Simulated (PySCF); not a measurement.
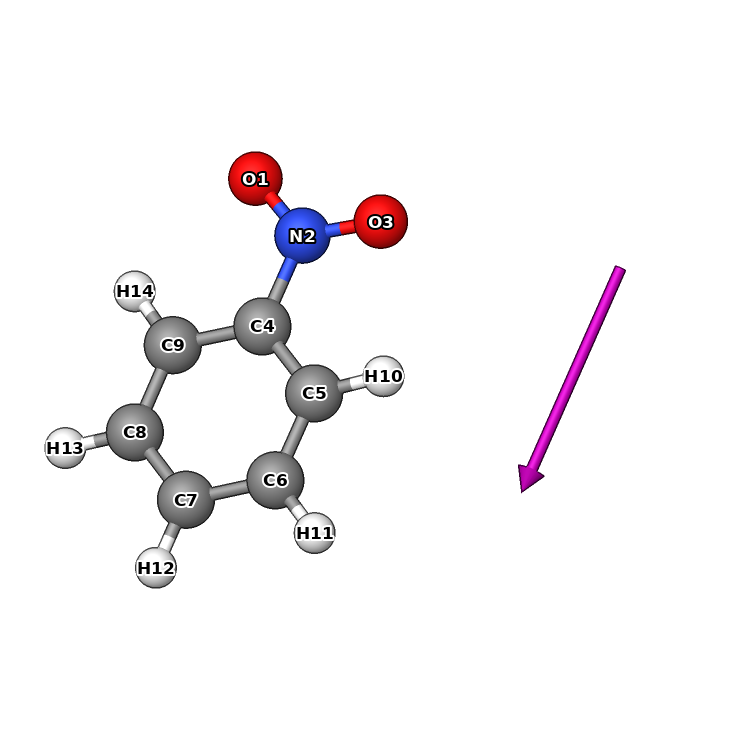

The arrow beside the molecule shows the direction of the dipole moment, from the negative to the positive end (its length means nothing). The computed structure is the end point of a GFN2-xTB optimisation. No frequency run is at hand to confirm it as a minimum. Properties computed with PBE0/pcSseg-1, gas phase (PySCF 2.14.0).

Q: Estimate the dipole moment.

A: 4.64 D; it points from the side of O1, O3 to the side of H12 (the outermost atoms at the two ends).

Timing: the PBE0/pcSseg-1 NMR shielding run behind this (14 atoms in its input) took 21 s of wall time on one thread (processor not recorded).
